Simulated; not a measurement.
# Band structure of 1T-PdS₂ monolayer in an electric field

1T-PdS₂ monolayer, a = 3.478 Å in the plane. An LDA calculation by the program (a plane-wave cutoff of 420 eV and 18 × 18 × 1 k-points). The field stands at right angles to the layer. Each panel has its zero at its own valence-band top.

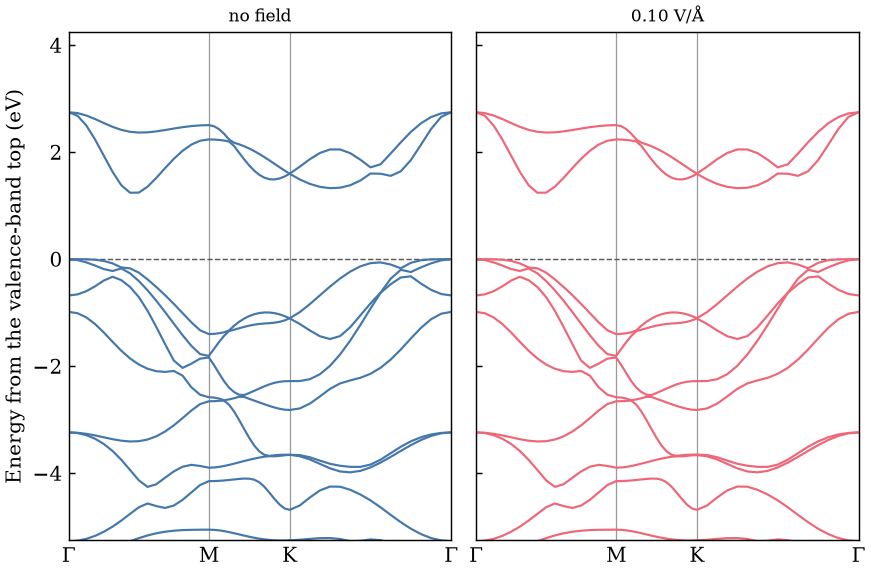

```
   field  gap on the path (eV)  smallest vertical gap (eV)  valence top                               conduction bottom
no field                  1.24                        1.41            Γ  between Γ and M (about 44 % of the way from Γ)
0.10 V/Å                  1.24                        1.41            Γ  between Γ and M (about 44 % of the way from Γ)
```

The gap on this path changes by less than 0.01 eV. LDA as a rule gives too small a gap, so the measured one is probably larger. Spin–orbit coupling isn't included.

What the underlying runs cost (LDA, PdS2, 3 atoms, k-mesh 18×18×1, cutoff 420 eV), all on 2 threads of Intel Xeon 6975P-C (Granite Rapids), shared host:

| run | wall time |
| --- | --- |
| SCF, bands and DOS | 15 s |
| SCF and bands | 7.2 s |
